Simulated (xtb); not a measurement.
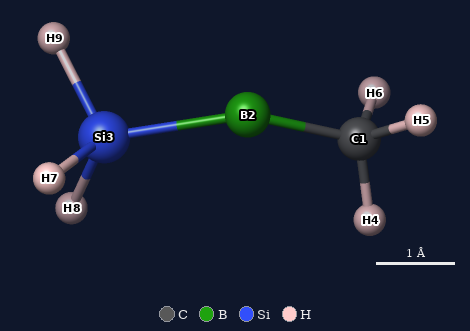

**Figure 1.** The input geometry (ball-and-stick view, seen on its broad side; atoms are numbered from 1 in the order of the input).

## Frequency calculation, with input and output: CH6BSi (part 1 of 2)

CH6BSi, multiplicity 2, computed with GFN2-xTB (xtb 6.7.1 later snapshot).

The geometry was optimised with GFN2-xTB.

**Input file (input.xyz)**
```
9
CH6BSi
C     -0.71684     1.09207    -1.06860
B      0.36470     0.46585    -0.16211
Si     0.76096    -1.01408     0.98197
H     -1.22479     0.35795    -1.69989
H     -0.38381     1.90102    -1.72296
H     -1.48705     1.51840    -0.41956
H      2.01540    -1.67802     0.57743
H     -0.19037    -2.14420     1.12774
H      0.95028    -0.54519     2.36898
```

Command:
```bash
xtb --raman --hess -c 0 -u 1 --ptb -P 1 -- input.xyz > input.out 2> xtb.err
```

**The program's output**
```
* xtb version 6.7.1
   ID    Z sym.   atoms
    1    6 C      1
    2    5 B      2
    3   14 Si     3
    4    1 H      4-9

           -------------------------------------------------
          |                Calculation Setup                |
           -------------------------------------------------

          program call               : xtb --raman --hess -c 0 -u 1 --ptb -P 1 -- input.xyz
          coordinate file            : input.xyz
          omp threads                :                     1

           -------------------------------------------------
          |                 G F N 2 - x T B                 |
           -------------------------------------------------

      * Hamiltonian:
        H0-scaling (s, p, d)           1.850000    2.230000    2.230000
        zeta-weighting                 0.500000
      * Dispersion:
        s8                             2.700000
        a1                             0.520000
        a2                             5.000000
        s9                             5.000000
      * Repulsion:
        kExp                           1.500000    1.000000
        rExp                           1.000000
      * Coulomb:
        alpha                          2.000000
        third order                    shell-resolved
        anisotropic                    true
        a3                             3.000000
        a5                             4.000000
        cn-shift                       1.200000
        cn-exp                         4.000000
        max-rad                        5.000000

          ...................................................
          :                      SETUP                      :
          :.................................................:
          :  # basis functions                  24          :
          :  # atomic orbitals                  23          :
          :  # shells                           13          :
          :  # electrons                        17          :
          :  max. iterations                   250          :
          :  Hamiltonian                  GFN2-xTB          :
          :  restarted?                      false          :
          :  GBSA solvation                  false          :
          :  PC potential                    false          :
          :  electronic temp.          300.0000000     K    :
          :  accuracy                    1.0000000          :
          :  -> integral cutoff          0.2500000E+02      :
          :  -> integral neglect         0.1000000E-07      :
          :  -> SCF convergence          0.1000000E-05 Eh   :
          :  -> wf. convergence          0.1000000E-03 e    :
          :  Broyden damping             0.4000000          :
          :  net charge                          0          :
          :  unpaired electrons                  1          :
          ...................................................

 iter      E             dE          RMSdq      gap      omega  full diag
   1     -7.9697229 -0.796972E+01  0.862E+00    0.30       0.0  T
   2     -8.0679610 -0.982381E-01  0.558E+00    0.36       1.0  T
   3     -8.1067323 -0.387713E-01  0.356E+00    0.39       1.0  T
   4     -8.1383691 -0.316368E-01  0.119E+00    0.49       1.0  T
   5     -8.1436696 -0.530051E-02  0.416E-01    0.50       1.0  T
   6     -8.1439094 -0.239769E-03  0.126E-01    0.51       1.0  T
   7     -8.1439438 -0.344027E-04  0.351E-02    0.51       1.0  T
   8     -8.1439447 -0.942202E-06  0.170E-02    0.51       2.0  T
   9     -8.1439446  0.128825E-06  0.632E-03    0.51       5.3  T
  10     -8.1439448 -0.168592E-06  0.272E-03    0.51      12.2  T
  11     -8.1439448 -0.559780E-07  0.493E-04    0.51      67.6  T
  12     -8.1439448 -0.606963E-09  0.273E-04    0.51     122.1  T

   *** convergence criteria satisfied after 12 iterations ***

         #    Occupation            Energy/Eh            Energy/eV
      -------------------------------------------------------------
         1        2.0000           -0.6753400             -18.3769
       ...           ...                  ...                  ...
         3        2.0000           -0.4763779             -12.9629
         4        2.0000           -0.4753722             -12.9355
         5        2.0000           -0.4586279             -12.4799
         6        2.0000           -0.4008322             -10.9072
         7        2.0000           -0.4005171             -10.8986
         8        2.0000           -0.3797770             -10.3343
         9        0.9999           -0.2829342              -7.6990 (HOMO)
        10        0.0001           -0.2642250              -7.1899 (LUMO)
        11                         -0.1322759              -3.5994
        12                         -0.1265575              -3.4438
        13                         -0.1194764              -3.2511
        14                         -0.0371940              -1.0121
       ...                                ...                  ...
        23                          0.7859890              21.3878
      -------------------------------------------------------------
                  HL-Gap            0.0187092 Eh            0.5091 eV
             Fermi-level           -0.3024676 Eh           -8.2306 eV

 SCC (total)                   0 d,  0 h,  0 min,  0.003 sec
 SCC setup                      ...        0 min,  0.000 sec (  1.926%)
 Dispersion                     ...        0 min,  0.000 sec (  0.893%)
 classical contributions        ...        0 min,  0.000 sec (  0.233%)
 integral evaluation            ...        0 min,  0.000 sec ( 11.849%)
 iterations                     ...        0 min,  0.002 sec ( 60.028%)
 molecular gradient             ...        0 min,  0.001 sec ( 22.423%)
 printout                       ...        0 min,  0.000 sec (  2.278%)

         :::::::::::::::::::::::::::::::::::::::::::::::::::::
         ::                     SUMMARY                     ::
         :::::::::::::::::::::::::::::::::::::::::::::::::::::
         :: total energy              -8.042276387785 Eh    ::
         :: gradient norm              0.000025735259 Eh/a0 ::
         :: HOMO-LUMO gap              0.509102752202 eV    ::
         ::.................................................::
         :: SCC energy                -8.143942808286 Eh    ::
         :: -> isotropic ES            0.018161012955 Eh    ::
         :: -> anisotropic ES          0.003270849771 Eh    ::
         :: -> anisotropic XC          0.002671391850 Eh    ::
         :: -> dispersion             -0.004088207007 Eh    ::
         :: repulsion energy           0.101666420501 Eh    ::
         :: add. restraining           0.000000000000 Eh    ::
         :: total charge              -0.000000000000 e     ::
         :::::::::::::::::::::::::::::::::::::::::::::::::::::

           -------------------------------------------------
          |                Numerical Hessian                |
           -------------------------------------------------
step length          :   0.00500
SCC accuracy         :   0.30000
Hessian scale factor :   1.00000
frozen atoms in %    :   0.00000    0
RMS gradient         :   0.00003
estimated CPU  time      0.00 min
Hessian matrix computed using GFN2-xTB.

           -------------------------------------------------
          |                      P T B                      |
           -------------------------------------------------

                              @@@ @

Calculating vibrational intensities using PTB ...
estimated CPU  time      0.02 min
... done.

writing file <hessian>, containing the non-mass-weighted Hessian matrix in atomic units (Eₕ/Bohr²).

 projected vibrational frequencies (cm⁻¹)
eigval :       -0.00    -0.00     0.00     0.00     0.00     0.00
eigval :       64.03   104.97   141.68   474.44   482.15   592.38
eigval :      644.31   778.15   850.30   863.61   875.28  1181.59
eigval :     1364.11  1444.39  1471.48  2058.49  2135.35  2148.03
eigval :     2937.28  2954.53  2971.75
           -------------------------------------------------
          |                Property Printout                |
           -------------------------------------------------

    * Orbital Energies and Occupations

         #    Occupation            Energy/Eh            Energy/eV
      -------------------------------------------------------------
         1        2.0000           -0.6753382             -18.3769
         2        2.0000           -0.5858511             -15.9418
         3        2.0000           -0.4763784             -12.9629
         4        2.0000           -0.4753726             -12.9355
         5        2.0000           -0.4586265             -12.4799
         6        2.0000           -0.4008310             -10.9072
         7        2.0000           -0.4005158             -10.8986
         8        2.0000           -0.3797743             -10.3342
         9        0.9999           -0.2829297              -7.6989 (HOMO)
        10        0.0001           -0.2642206              -7.1898 (LUMO)
        11                         -0.1322741              -3.5994
        12                         -0.1265557              -3.4438
        13                         -0.1194744              -3.2511
        14                         -0.0371925              -1.0121
        15                         -0.0190242              -0.5177
        16                          0.1728134               4.7025
        17                          0.2064766               5.6185
        18                          0.2147258               5.8430
        19                          0.3061948               8.3320
        20                          0.4780461              13.0083
       ...                                ...                  ...
        23                          0.7859913              21.3879
      -------------------------------------------------------------
                  HL-Gap            0.0187091 Eh            0.5091 eV
             Fermi-level           -0.3024636 Eh           -8.2305 eV

     #   Z          covCN         q      C6AA      α(0)
     1   6          3.675    -0.183    24.344     7.070
     2   5          1.850     0.133    39.961    13.314
     3  14          3.688     0.344   101.163    19.267
     4   1          0.924     0.045     2.379     2.412
     5   1          0.924     0.042     2.425     2.435
     6   1          0.924     0.058     2.227     2.334
     7   1          0.915    -0.152     7.800     4.368
     8   1          0.912    -0.135     6.955     4.125
     9   1          0.915    -0.153     7.826     4.375

 Mol. C6AA /au·bohr⁶  :       1148.282338
 Mol. C8AA /au·bohr⁸  :      37896.899037
 Mol. α(0) /au        :         59.700917

Wiberg/Mayer (AO) data.
largest (>0.10) Wiberg bond orders for each atom

 ---------------------------------------------------------------------------
     #   Z sym  total        # sym  WBO       # sym  WBO       # sym  WBO
```

Time and hardware: the xtb run behind this (9 atoms in its input) took 1.2 s (wall time) on one thread of Arm Neoverse V1. The host was shared with other jobs, which can slow a run.
